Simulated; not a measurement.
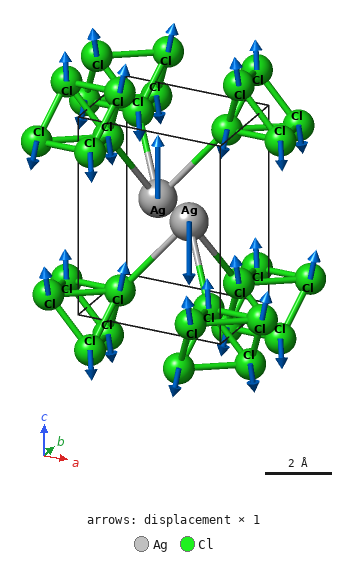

A relaxation of a crystal of AgCl₃ (built on the random type) (coarse preliminary run). The starting structure is drawn; blue arrows show the displacements (the part carried along by the change of the cell is left out), at their true length.

A ball-and-stick model of the cell of the calculation, seen slightly off an axis.

Case: random cell with space group P-3m1 (No. 164).

Level of theory: DFT PBE, scalar-relativistic, plane waves, PAW.

The input:
```yaml
crystal:
  lattice:
    - [6.0399624972, 0.0, 0.0]
    - [-3.0199812486, 5.2307609604, 0.0]
    - [0.0, 0.0, 6.1781868345]
  atoms:
    - { symbol: Ag, position: [0.6666666667, 0.3333333333, 0.5] }
    - { symbol: Ag, position: [0.3333333333, 0.6666666667, 0.5] }
    - { symbol: Cl, position: [0.25, 0.125, 0.134264961] }
    - { symbol: Cl, position: [0.875, 0.125, 0.134264961] }
    - { symbol: Cl, position: [0.875, 0.75, 0.134264961] }
    - { symbol: Cl, position: [0.125, 0.25, 0.865735039] }
    - { symbol: Cl, position: [0.125, 0.875, 0.865735039] }
    - { symbol: Cl, position: [0.75, 0.875, 0.865735039] }
basis:
  ecutwfc: 420
kpoints:
  mp_grid: { grid: [3, 3, 4] }
hamiltonian:
  xc: pbe
scf:
  occupations: { method: gaussian, width: 0.1 }
  lower_state_search: "off"
output:
  forces: true
  stress: true
  eigenvalues: true
relax:
  adjacent_minimum: "off"
  f_tol: 0.04
  max_steps: 70
  cell: { stress_tol: 0.4 }
```

Command:
```bash
dft run input.yaml --threads 1 --pin off --max-ram 2560MiB --backend cpu --events-out ev --progress --plain --runs-dir out
```

### Which element moves most?

Silver: up to 1.99 Å, against 0.94 Å for chlorine.

### What did the optimiser do to the structure, and how much energy did it gain?

The largest moves relative to the cell, 1.99 Å, are those of Ag1 and Ag2. Ag2 goes along +c. By element the largest moves are Ag 1.99 Å, Cl 0.94 Å. The drawn cell changes as follows: a = b 6.040 → 6.904 Å (+14.3 %), c 6.178 → 8.009 Å (+29.6 %); the volume changes by +69.4 %. Near-neighbour distances that change, for instance: Cl3–Cl6 2.112 → 4.335 Å, Ag1–Cl3 3.139 → 2.303 Å, Cl3–Cl4 2.265 → 2.916 Å. Near contacts open: Cl3–Cl6 (2.11 → 4.34 Å), Cl3–Cl7 (2.11 → 4.34 Å), Cl4–Cl6 (2.11 → 4.34 Å), Cl4–Cl8 (2.11 → 4.34 Å). The space group, which depends on the tolerance, stays P-3m1 (No. 164). Over 15 accepted moves (17 points after the start) the energy falls by 2311 meV per atom. The largest force component goes from 10 to 0.026 eV/Å. Pressure: 27.46 GPa at the start and 0.11 GPa at the end. The SCF was repeated twice at an unchanged geometry on a basis and grid sized afresh for the cell, which shifted the energy by 11.1 meV per atom at most.

Timing: the PBE cell relaxation behind this (8 atoms in its input) took 2.2 min on one thread of Arm Neoverse V2, with a peak memory of 0.53 GiB. The host was shared with other jobs. The program was a development build.
